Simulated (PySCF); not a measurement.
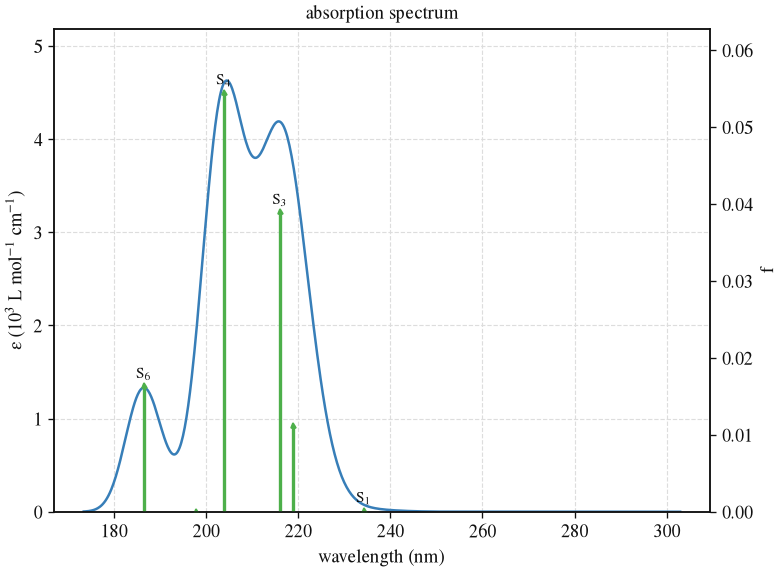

Computed absorption of C₄H₇AlO, SMILES C#[C][AlH][O]CC, singlet. Vertical TDDFT excitations, PBE0/def2-SVPD, PySCF 2.14.0, at a PBE0-D3(BJ)/def2-SVP geometry (no frequency check), gas phase. Only the first 6 singlet excitations are included; each is broadened by a Gaussian of 1/e half-width 0.20 eV. Sticks give oscillator strengths (right axis).

Where is the lowest singlet, and is it bright?

Answer. S1 lies at 5.29 eV (234 nm) with f = 0.000, mixed, the largest part being HOMO−1 → LUMO (43 %); it is dark or nearly so.

Where is the maximum of the broadened curve, and how high is it?

Answer. At about 6.1 eV (204 nm), with ε near 4600 L mol⁻¹ cm⁻¹.

Does any vertical transition fall in the visible?

Answer. No singlet lies below 3.1 eV (beyond 400 nm), so at this level no vertical transition falls in the visible.

Caveats: one conformer of a flexible molecule; core orbitals are frozen in the response.

The TDDFT PBE0/def2-SVPD run behind this (13 atoms in its input) took 46 s on one thread of Intel Xeon at 2.5 GHz, with a peak memory of 0.82 GiB. The host was shared, so the time is rough.
